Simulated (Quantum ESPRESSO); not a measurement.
# Nd L₃-edge XANES of NdS2 (P4/nmm)

What does one-electron theory with a core hole give for the Nd L₃ edge of NdS2 (P4/nmm)?

Calculated with Quantum ESPRESSO 7.5; X-ray absorption near-edge structure, plane-wave PAW LDA, one-electron final states by a Lanczos continued fraction, without spin-orbit coupling.

## 1. Set-up

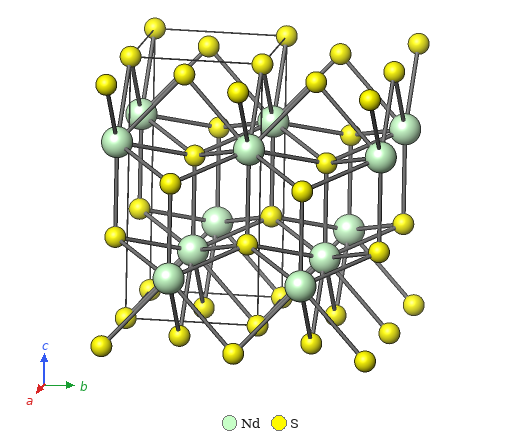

Start, viewed slightly off an axis; neodymium light green, sulfur yellow. 2×2×1 cells are drawn. Some periodic images of atoms are drawn too.

## 2. The field without a hole

The ground state comes first: it tells whether the system has a gap, which decides how the excited electron is treated.

The PAW data sets are made with ld1.x, with reconstruction data.

Contents of scf.in:

```
&control
   calculation='scf', prefix='x', pseudo_dir='../pp', outdir='tmp', tprnfor=.true.
/
&system
   ibrav=0, nat=6, ntyp=3, nbnd=28
   ecutwfc=40, ecutrho=230
   occupations='smearing', smearing='mv', degauss=0.015
/
&electrons
   conv_thr=6.0e-08, electron_maxstep=120
   mixing_beta=0.5
/
ATOMIC_SPECIES
Nd3 1.0 Nd.lda-spdn-kjpaw.UPF
Nd 1.0 Nd.lda-spdn-kjpaw.UPF
S 1.0 S.lda-nl-kjpaw.UPF
CELL_PARAMETERS angstrom
  4.02200000 0.00000000 0.00000000
  0.00000000 4.02200000 0.00000000
  0.00000000 0.00000000 8.03100000
ATOMIC_POSITIONS crystal
Nd3  0.50000000 0.00000000 0.72700000
Nd   0.00000000 0.50000000 0.27300000
S    0.50000000 0.00000000 0.36400000
S    0.00000000 0.50000000 0.63600000
S    0.50000000 0.50000000 0.00000000
S    0.00000000 0.00000000 0.00000000
K_POINTS automatic
7 7 4 0 0 0
```

Command:

```console
$ OMP_NUM_THREADS=1 mpirun --oversubscribe --bind-to none -np 4 pw.x -nk 4 -in scf.in > scf.out
```

What it wrote:

```text
     [... banner and references ...]
using ibrav=0 with symmetry is DISCOURAGED, use correct ibrav instead

     G-vector sticks info
     --------------------

     Using Slab Decomposition

     bravais-lattice index     =            0
     lattice parameter (alat)  =       7.6005  a.u.
     unit-cell volume          =     876.6987 (a.u.)^3
     number of atoms/cell      =            6
     number of atomic types    =            3
     number of electrons       =        46.00
     number of Kohn-Sham states=           28
     kinetic-energy cutoff     =      40.0000  Ry
     charge density cutoff     =     230.0000  Ry
     scf convergence threshold =      6.0E-08
     mixing beta               =       0.5000
     number of iterations used =            8  plain     mixing
     Exchange-correlation= SLA  PZ   NOGX NOGC
                           (   1   1   0   0   0   0   0)

     celldm(1)=   7.600478  celldm(2)=   0.000000  celldm(3)=   0.000000
     celldm(4)=   0.000000  celldm(5)=   0.000000  celldm(6)=   0.000000

     crystal axes: (cart. coord. in units of alat)
               a(1) = (   1.000000   0.000000   0.000000 )
               a(2) = (   0.000000   1.000000   0.000000 )
               a(3) = (   0.000000   0.000000   1.996768 )

     reciprocal axes: (cart. coord. in units 2 pi/alat)
               b(1) = (  1.000000  0.000000  0.000000 )
               b(2) = (  0.000000  1.000000  0.000000 )
               b(3) = (  0.000000  0.000000  0.500809 )

     PseudoPot. #1 for Nd:     Pseudo is Projector augmented-wave + core cor, Zval = 11.0

     PseudoPot. #2 for Nd:     Pseudo is Projector augmented-wave + core cor, Zval = 11.0

     ../pp/S.lda-nl-kjpaw.UPF
     Pseudo is Projector augmented-wave + core cor, Zval =  6.0
     Shape of augmentation charge: PSQ
     Using radial grid of 1151 points,  4 beta functions with:
                l(1) =   0
                l(2) =   0
                l(3) =   1
                l(4) =   1
     Q(r) pseudized with 0 coefficients

     atomic species   valence    mass     pseudopotential
     Nd3              11.00     1.00000     Nd( 1.00)
     Nd               11.00     1.00000     Nd( 1.00)
     S                 6.00     1.00000     S ( 1.00)

      8 Sym. Ops. (no inversion) found ( 4 have fractional translation)

   Cartesian axes

     site n.     atom                  positions (alat units)
         1        Nd3    tau(   1) = (   0.5000000   0.0000000   1.4516502  )
         2        Nd     tau(   2) = (   0.0000000   0.5000000   0.5451176  )
         3        S      tau(   3) = (   0.5000000   0.0000000   0.7268235  )
         4        S      tau(   4) = (   0.0000000   0.5000000   1.2699443  )
         5        S      tau(   5) = (   0.5000000   0.5000000   0.0000000  )
         6        S      tau(   6) = (   0.0000000   0.0000000   0.0000000  )

     number of k points=    30  Marzari-Vanderbilt smearing, width (Ry)=  0.0150
                       cart. coord. in units 2pi/alat
        k(    1) = (   0.0000000   0.0000000   0.0000000), wk =   0.0102041
        k(    2) = (   0.0000000   0.0000000   0.1252023), wk =   0.0204082
        k(    3) = (   0.0000000   0.0000000  -0.2504047), wk =   0.0102041
        k(    4) = (   0.0000000   0.1428571   0.0000000), wk =   0.0408163
        k(    5) = (   0.0000000   0.1428571   0.1252023), wk =   0.0816327
[...]
k(   28) = (   0.4285714   0.4285714   0.0000000), wk =   0.0408163
        k(   29) = (   0.4285714   0.4285714   0.1252023), wk =   0.0816327
        k(   30) = (   0.4285714   0.4285714  -0.2504047), wk =   0.0408163

     Dense  grid:    51529 G-vectors     FFT dimensions: (  40,  40,  75)

     Smooth grid:    29929 G-vectors     FFT dimensions: (  32,  32,  64)

     Initial potential from superposition of free atoms

     starting charge      45.9553, renormalised to      46.0000
[...]
estimated scf accuracy    <       0.00004207 Ry

     iteration #  8     ecut=    40.00 Ry     beta= 0.50
     Davidson diagonalization with overlap
     ethr =  7.07E-08,  avg # of iterations =  2.1

     total energy              =   -1227.01793195 Ry
     estimated scf accuracy    <       0.00000098 Ry

     iteration #  9     ecut=    40.00 Ry     beta= 0.50
     Davidson diagonalization with overlap
     ethr =  2.13E-09,  avg # of iterations =  4.2

     total energy              =   -1227.01793247 Ry
     estimated scf accuracy    <       0.00000015 Ry

     iteration # 10     ecut=    40.00 Ry     beta= 0.50
     Davidson diagonalization with overlap
     ethr =  3.30E-10,  avg # of iterations =  2.0

     End of self-consistent calculation

          k = 0.0000 0.0000 0.0000 (  3751 PWs)   bands (ev):

   -28.1894 -28.1828  -9.5794  -9.2769  -9.2039  -9.2039  -9.1742  -9.1742
    -4.5706  -2.4389  -2.2153  -1.3141   4.9393   5.0146   5.0146   6.0951
     6.8627   7.2768   7.2768   8.3765   8.3765   9.1275   9.6319  10.0601
    10.0601  11.6399  12.0680  12.2216

          k = 0.0000 0.0000 0.1252 (  3763 PWs)   bands (ev):

   -28.1887 -28.1835  -9.5395  -9.3251  -9.2006  -9.2006  -9.1776  -9.1776
    -4.5009  -2.5994  -2.1447  -1.3140   4.9706   5.0215   5.0215   6.3482
[...]
10.0944  11.7128  11.9731  12.2774

          k = 0.0000 0.0000-0.2504 (  3742 PWs)   bands (ev):

[...]
10.1958  11.2696  12.3872  12.5301

          k = 0.0000 0.1429 0.0000 (  3753 PWs)   bands (ev):

[...]
10.1967  11.7812  11.7976  12.3557

          k = 0.0000 0.1429 0.1252 (  3742 PWs)   bands (ev):

[...]
10.4034  11.5463  12.0338  12.0909

          k = 0.0000 0.1429-0.2504 (  3758 PWs)   bands (ev):

[...]
k = 0.0000 0.2857 0.0000 (  3759 PWs)   bands (ev):

[...]
k = 0.0000 0.2857-0.2504 (  3746 PWs)   bands (ev):

[...]
k = 0.0000 0.4286-0.2504 (  3746 PWs)   bands (ev):

[...]
k = 0.1429 0.1429-0.2504 (  3766 PWs)   bands (ev):

[...]
k = 0.1429 0.2857-0.2504 (  3746 PWs)   bands (ev):

[...]
k = 0.1429 0.4286-0.2504 (  3742 PWs)   bands (ev):

[...]
k = 0.2857 0.2857-0.2504 (  3752 PWs)   bands (ev):

[...]
k = 0.2857 0.4286 0.1252 (  3731 PWs)   bands (ev):

[...]
k = 0.2857 0.4286-0.2504 (  3734 PWs)   bands (ev):

[...]
k = 0.4286 0.4286 0.0000 (  3752 PWs)   bands (ev):

[...]
12.5101  12.7883  14.0255  14.0873

          k = 0.4286 0.4286 0.1252 (  3729 PWs)   bands (ev):

[...]
12.7424  13.0345  13.2843  13.5541

          k = 0.4286 0.4286-0.2504 (  3714 PWs)   bands (ev):

   -28.1583 -28.1580  -9.4747  -9.4583  -9.4580  -9.4477  -9.2870  -9.2827
    -2.9993  -2.8338  -2.2296  -2.2057   3.5726   3.8105   5.8922   5.9152
     6.2401   6.3807   7.5413   7.6284   7.6356   7.8042  10.6040  11.0166
    12.7640  12.7943  13.3573  13.3744

     the Fermi energy is     9.3306 ev

!    total energy              =   -1227.01793247 Ry
     total all-electron energy =    -41653.719763 Ry
     estimated scf accuracy    <       0.00000002 Ry
     smearing contrib. (-TS)   =       0.00046354 Ry
     internal energy E=F+TS    =   -1227.01839602 Ry

     The total energy is F=E-TS. E is the sum of the following terms:
     one-electron contribution =       6.50494395 Ry
     hartree contribution      =      22.56340564 Ry
     xc contribution           =    -156.97786129 Ry
     ewald contribution        =    -200.69934762 Ry
     one-center paw contrib.   =    -898.40953670 Ry

     convergence has been achieved in  10 iterations

     Forces acting on atoms (cartesian axes, Ry/au):

     atom    1 type  1   force =     0.00000000    0.00000000   -0.00749555
     atom    2 type  2   force =     0.00000000    0.00000000    0.00748211
     atom    3 type  3   force =     0.00000000    0.00000000    0.00121077
     atom    4 type  3   force =     0.00000000    0.00000000   -0.00123082
     atom    5 type  3   force =     0.00000000    0.00000000    0.00001675
     atom    6 type  3   force =     0.00000000    0.00000000    0.00001675

     Total force =     0.010731     Total SCF correction =     0.000453

     XML data file, charge density, pseudopotentials, collected wavefunctions

=------------------------------------------------------------------------------=
   JOB DONE.
=------------------------------------------------------------------------------=
```

It took 13 s on 4 MPI ranks of Arm Neoverse V2, shared host; peak memory 0.14 GiB; 51 s of CPU time.

Absorbing atoms carry a label of their own (element plus a letter or digit), as the spectrum program needs them as separate species.

The mesh shows no gap, so the system is treated as a metal and the core electron is put at the Fermi level (neutral cell).

## 3. Spectrum without a core hole, Nd atom 1

This cheap baseline ignores the attraction of the hole: it shows the absorber's empty states as they are in the ground state.

The absorber has 1 S at 2.92 Å, 4 S at 2.94 Å and 4 S at 2.98 Å (9-fold, site symmetry 4mm).

Contents of xspectra.in:

```
&input_xspectra
   calculation='xanes_dipole', edge='L3'
   prefix='x', outdir='tmp', xiabs=1, xe0=9.3306
   xonly_plot=.false., x_save_file='xanes.sav'
   xniter=3000, xcheck_conv=20, xerror=0.005
   xcoordcrys=.false., xepsilon(1)=1, xepsilon(2)=0, xepsilon(3)=0
/
&plot
   xnepoint=501, xemin=-10, xemax=70, terminator=.true., cut_occ_states=.true.
   xgamma=0.4
/
&pseudos
   filecore='../Nd.wfc'
/
&cut_occ
   cut_desmooth=0.1, cut_stepl=0.05, cut_stepu=0.05, cut_ierror=1e-5
/
6 6 3 0 0 0
```

Command:

```console
$ OMP_NUM_THREADS=1 mpirun --oversubscribe --bind-to none -np 4 xspectra.x -nk 4 -in xspectra.in > xspectra.out
```

What it wrote:

```text
     [... banner and references ...]
Reading input_file

     calculation: xanes_dipole

     xepsilon  [cartesian coordinates]:   1.000000   0.000000   0.000000

     xonly_plot: FALSE
        => complete calculation: Lanczos + spectrum plot

     filecore (core-wavefunction file): ../Nd.wfc

     main plot parameters:
        cut_occ_states: TRUE
        gamma_mode:  constant
        -> using xgamma [eV]:  0.40
        xemin [eV]: -10.00
        xemax [eV]:  70.00
        xnepoint:  501
        xe0 [eV]:   9.330600 (energy zero read in input file)

[...]
Results of STEP 1 successfully written in x_save_file
     x_save_file name:
     ->  xanes.sav
     x_save_file version:  2

     ... End STEP 1 ...

     ... Begin STEP 2 ...

     The spectrum is calculated using the following parameters:
        xe0 [eV]:    9.3306
        the occupied states are elimintate from the spectrum
        xemin [eV]: -10.00
        xemax [eV]:  70.00
        xnepoint:  501
        constant broadening parameter [eV]:    0.400
        Core level energy [eV]:  -6208.
         (from electron binding energy of neutral atoms in X-ray data booklet)

     Cross-section successfully written in xanes.dat

     ... End STEP 2 ...

                                END JOB XSpectra
```

It took 2.3 min on 4 MPI ranks; peak memory 0.1 GiB; 9.3 min of CPU time.

The core hole lives too briefly for so narrow a line (tabulated full width 3.6 eV). The run keeps xgamma small, and the tables are broadened afterwards: Lorentzian half width 1.82 eV (not a setting of the program: the run's 0.4 eV curve was folded afterwards with a further Lorentzian).

The Nd L₃ spectrum, Nd atom 1, no core hole (energy from the energy zero of the input (xe0, at the border of filled and empty states); intensity scaled to a mean of 1 over the first 20 eV; folded afterwards to Lorentzian half width 1.82 eV; the points at xe0, where the cut of filled states can leave a spike, are interpolated; polarised curves are means over the symmetry-equivalent atoms):

```csv
E (eV),isotropic,ε ⊥ c,ε ∥ c
-2.0,0.23,0.23,0.22
-0.5,0.37,0.38,0.36
1.0,0.68,0.69,0.66
2.5,1.28,1.27,1.28
4.0,1.83,1.81,1.87
5.5,1.74,1.74,1.74
7.0,1.23,1.25,1.20
8.5,0.98,0.99,0.97
10.0,0.94,0.93,0.94
11.5,0.89,0.89,0.90
13.0,0.79,0.80,0.79
14.5,0.74,0.74,0.75
16.0,0.71,0.70,0.71
17.5,0.67,0.67,0.68
19.0,0.68,0.67,0.68
20.5,0.70,0.70,0.70
22.0,0.70,0.71,0.69
23.5,0.70,0.71,0.68
25.0,0.73,0.74,0.71
26.5,0.78,0.79,0.78
28.0,0.77,0.76,0.78
29.5,0.74,0.72,0.76
31.0,0.75,0.75,0.77
```

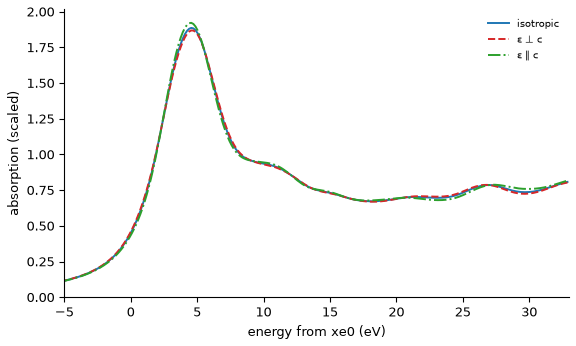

The Nd L₃ edge, Nd atom 1, no core hole: main maxima at 4.6 and 27.0 eV.

Main maxima below 30 eV (height): 4.6 eV (1.89) and 27.0 eV (0.79). At an L edge the dipole rule selects empty d (and weakly s) states on the absorber, and the strong line at the onset measures the empty part of its d band.

## 4. Reference energy of the supercell

The photon energy needs a difference of total energies, so the cell and mesh of the coming hole run are first run without a hole.

Contents of scf.in:

```
&control
   calculation='scf', prefix='x', pseudo_dir='../pp', outdir='tmp', tprnfor=.true.
/
&system
   ibrav=0, nat=12, ntyp=2, nbnd=57
   ecutwfc=40, ecutrho=230
   occupations='smearing', smearing='mv', degauss=0.015
/
&electrons
   conv_thr=1.2e-07, electron_maxstep=120
   mixing_beta=0.5
/
ATOMIC_SPECIES
Nd 1.0 Nd.lda-spdn-kjpaw.UPF
S 1.0 S.lda-nl-kjpaw.UPF
CELL_PARAMETERS angstrom
  -4.02200000 4.02200000 0.00000000
  -4.02200000 -4.02200000 0.00000000
  4.02200000 0.00000000 8.03100000
ATOMIC_POSITIONS crystal
Nd   0.11350000 0.11350000 0.72700000
Nd   0.61350000 0.61350000 0.72700000
Nd   0.38650000 0.88650000 0.27300000
Nd   0.88650000 0.38650000 0.27300000
S    0.93200000 0.93200000 0.36400000
S    0.43200000 0.43200000 0.36400000
S    0.56800000 0.06800000 0.63600000
S    0.06800000 0.56800000 0.63600000
S    0.00000000 0.50000000 0.00000000
S    0.50000000 0.00000000 0.00000000
S    0.00000000 0.00000000 0.00000000
S    0.50000000 0.50000000 0.00000000
K_POINTS automatic
5 5 5 0 0 0
```

Command:

```console
$ OMP_NUM_THREADS=1 mpirun --oversubscribe --bind-to none -np 4 pw.x -nk 4 -in scf.in > scf.out
```

What it wrote:

```text
     [... banner and references ...]
[banner, memory and clock lines left out]
Found identity + ( -0.5000 -0.5000  0.0000) symmetry
     This is a supercell, fractional translations are disabled
     using ibrav=0 with symmetry is DISCOURAGED, use correct ibrav instead

     G-vector sticks info

     bravais-lattice index     =            0
     lattice parameter (alat)  =      10.7487  a.u.
     unit-cell volume          =    1753.3974 (a.u.)^3
[...]
atom    1 type  1   force =    -0.00000310   -0.00000000   -0.00555960
     atom    2 type  1   force =     0.00000310    0.00000000   -0.00555960
     atom    3 type  1   force =    -0.00000000    0.00000310    0.00555960
[...]
atom   11 type  2   force =     0.00000000    0.00000000    0.00000000
     atom   12 type  2   force =     0.00000000    0.00000000    0.00000000

     Total force =     0.011259     Total SCF correction =     0.000929

     XML data file, charge density, pseudopotentials, collected wavefunctions
[key lines of the parts left out:]
!    total energy              =   -2454.03651132 Ry
the Fermi energy is     9.4331 ev
convergence has been achieved in  11 iterations
```

It took 52 s on 4 MPI ranks; peak memory 0.25 GiB.

Reference energy: -1133455.466 eV with the cores included.

## 5. The atom with a core hole

The frozen core must hold the hole, so the absorber gets a data set of its own.

Contents of Nd.lda-spdn-kjpaw-2pch.ld1.in:

```
&input
   title='Nd', zed=60., rel=1, iswitch=3, dft='PZ',
   config='1s2 2s2 2p5 3s2 3p6 3d10 4s2 4p6 4d10 5s2 5p6 4f3.0 5d2 6s1.5 6p0.5'
/
&inputp
   file_pseudopw='Nd.lda-spdn-kjpaw-2pch.UPF', author='',
   lpaw=.true.,
   pseudotype=3,
   lloc=-1,
   rcloc=2.0,
   which_augfun='PSQ',
   rmatch_augfun_nc=.true.,
   nlcc=.true.,
   new_core_ps=.true.,
   rcore=1.1,
   tm=.true.,
   zval=12,
   lgipaw_reconstruction=.true., use_paw_as_gipaw=.true.
/
6
5S  1  0  2.00  0.00  1.40  1.70  0.0
6S  2  0  1.50  0.00  1.40  1.70  0.0
5P  2  1  6.00  0.00  1.40  1.90  0.0
6P  3  1  0.50  0.00  1.40  1.90  0.0
5D  3  2  2.00  0.00  1.40  1.80  0.0
5D  3  2  0.00  2.00  1.40  1.80  0.0
```

Command:

```console
$ ld1.x < Nd.lda-spdn-kjpaw-2pch.ld1.in > Nd.lda-spdn-kjpaw-2pch.ld1.out
```

What it wrote:

```text
     [... banner and references ...]
PAW data will be used for GIPAW calculation
     --------------------------- All-electron run ----------------------------

     Nd
     scalar relativistic calculation

     atomic number is 60.00
     dft =PZ   lsd =0 sic =0 latt =0  beta=0.20 tr2=1.0E-14
     Exchange-correlation= PZ
                           (   1   1   0   0   0   0   0)
     mesh =1257 r(mesh) = 100.04854 a.u. xmin = -7.00 dx = 0.01250
     1 Ry =  13.60569312 eV, c = 137.03599908

     n l     nl                  e(Ry)          e(Ha)          e(eV)
     1 0     1S 1( 2.00)     -3206.2704     -1603.1352    -43623.5310
     2 0     2S 1( 2.00)      -527.3946      -263.6973     -7175.5686
     2 1     2P 1( 5.00)      -474.1439      -237.0719     -6451.0560
[...]
3 2     3D 1(10.00)       -75.9081       -37.9540     -1032.7820
[...]
4 2     4D 1(10.00)       -10.1592        -5.0796      -138.2227
[...]
final scf error:  8.3E-15 reached in  38 iterations

     Etot =  -18767.017874 Ry,   -9383.508937 Ha, -255338.286029 eV

     Ekin =   19982.276368 Ry,    9991.138184 Ha,  271872.720156 eV
     Encl =  -45525.518040 Ry,  -22762.759020 Ha, -619406.227716 eV
     Eh   =    7192.431345 Ry,    3596.215672 Ha,   97858.013688 eV
     Exc  =    -416.207547 Ry,    -208.103773 Ha,   -5662.792157 eV

     normalization and overlap integrals

     s(1S/1S) =  1.000000  <r> =   0.0236  <r2> =    0.0008  r(max) =   0.0151
     s(1S/2S) = -0.019913
     s(1S/3S) = -0.008614
     s(1S/4S) = -0.004147
[...]
s(2S/2S) =  1.000000  <r> =   0.1005  <r2> =    0.0119  r(max) =   0.0857
[...]
normalization and overlap integrals

[...]
s(3D/3D) =  1.000000  <r> =   0.2367  <r2> =    0.0659  r(max) =   0.1931
     s(3D/4D) = -0.001089
     s(3D/5D) = -0.000275
[...]
s(4S/6S) = -0.000154
[...]
s(4P/6P) = -0.000098
     s(4D/4D) =  1.000000  <r> =   0.6801  <r2> =    0.5358  r(max) =   0.6024
     s(4D/5D) = -0.000200
     s(5S/5S) =  1.000000  <r> =   1.4018  <r2> =    2.2079  r(max) =   1.2753
     s(5S/6S) = -0.000085
     s(5P/5P) =  1.000000  <r> =   1.6134  <r2> =    2.9504  r(max) =   1.4271
     s(5P/6P) = -0.000050
     s(4F/4F) =  1.000000  <r> =   0.8809  <r2> =    0.9850  r(max) =   0.6100
     s(5D/5D) =  1.000000  <r> =   2.5336  <r2> =    7.6931  r(max) =   1.9264
     s(6S/6S) =  1.000000  <r> =   3.9551  <r2> =   17.7392  r(max) =   3.3809
     s(6P/6P) =  1.000000  <r> =   5.4011  <r2> =   33.4915  r(max) =   4.4511

     ------------------------ End of All-electron run ------------------------

     ---------------------- Testing the pseudopotential ----------------------

     Nd
     scalar relativistic calculation

     atomic number is 60.00   valence charge is 12.00
     dft = SLA  PZ   NOGX NOGC   lsd =0 sic =0 latt =0  beta=0.20 tr2=1.0E-14
     mesh =1257 r(mesh) = 100.04854 xmin = -7.00 dx = 0.01250

     n l     nl             e AE (Ry)        e PS (Ry)    De AE-PS (Ry)
[...]
3 1     6P   1( 0.50)       -0.13042       -0.13042       -0.00000
     3 2     5D   1( 2.00)       -0.34301       -0.34300       -0.00002

     eps = 8.2E-17  iter =  6

     Etot =  -18767.017874 Ry,   -9383.508937 Ha, -255338.286029 eV
     Etotps =  -483.446805 Ry,    -241.723402 Ha,   -6577.628870 eV

     Ekin =     143.408474 Ry,      71.704237 Ha,    1951.171693 eV
     Encl =    -274.255085 Ry,    -137.127543 Ha,   -3731.430528 eV
     Ehrt =      63.607555 Ry,      31.803778 Ha,     865.424880 eV
     Ecxc =    -416.207749 Ry,    -208.103875 Ha,   -5662.794915 eV
     (Ecc =     -53.023801 Ry,     -26.511901 Ha,    -721.425567 eV)

     ---------------------- End of pseudopotential test ----------------------
```

Wall time 0.84 s (1 MPI rank); peak memory 0.13 GiB.

[end of part 1 of 3]

[Banner, clock and machine lines of the logs are left out without a mark of their own.]

[Logs are printed without paths, hosts, clocks, repeated set-up lines and the standing remarks that a program may print on its own settings, such as how far it seeks lower states.]

[Hosts, paths, dates, database ids (printed as entryN), source tags and the programs' standing remarks are cut or masked in the printed files.]

[Lists of maxima count a maximum above −3 eV only where it reaches 4 % of the highest in the window and stands out from its surroundings by 2 % of it (1.5 % where it reaches 55 %); shoulders and weaker maxima are passed over, and of the rest the first, up to two pre-edge ones and the few strongest are named.]
